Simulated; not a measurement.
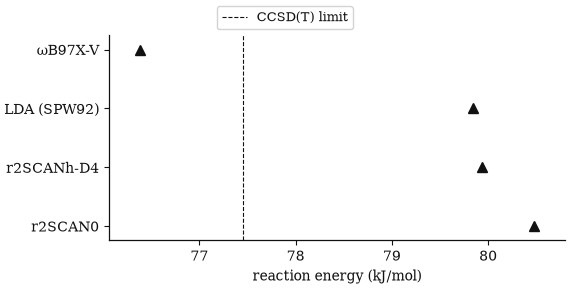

Electronic reaction energy of CH₇FGeSi (C[SiH](F)[GeH3]) + CH₄S₂Zn (C[S][Zn][SH]) → C₂H₆S₂Zn (C[S][Zn][S]C) + GeSiH₅F (F[SiH2][GeH3]) (SMILES in brackets) at several levels (functionals in def2-TZVPP unless a basis is named), isolated molecules at PBE0-D4 triple-zeta geometries, minima by their frequencies, no zero-point or thermal terms. The line is frozen-core CCSD(T) at the basis limit (MP2 extrapolated from triple and quadruple zeta, plus CCSD(T) less MP2 in a smaller set). Choice of cores on heavy atoms: Zn/Cu 3s3p. No dispersion term is added to r2SCAN0.

**Which level comes closest to the line (CCSD(T) limit), and which misses most?**

Closest ωB97X-V (76.4 kJ/mol), against 77.5 kJ/mol; farthest r2SCAN0 (80.5 kJ/mol).

**Give the values.**

| level | kJ/mol | less CCSD(T) limit |
| --- | --- | --- |
| ωB97X-V | 76.4 | −1.1 |
| LDA (SPW92) | 79.8 | 2.4 |
| r2SCANh-D4 | 79.9 | 2.5 |
| r2SCAN0 | 80.5 | 3.0 |
| CCSD(T) limit | 77.5 | 0.0 |

Caveats: no scalar relativity up to krypton; outer-core shells are correlated without core-valence functions, which makes the correlated values less sure; one conformer of each flexible molecule.
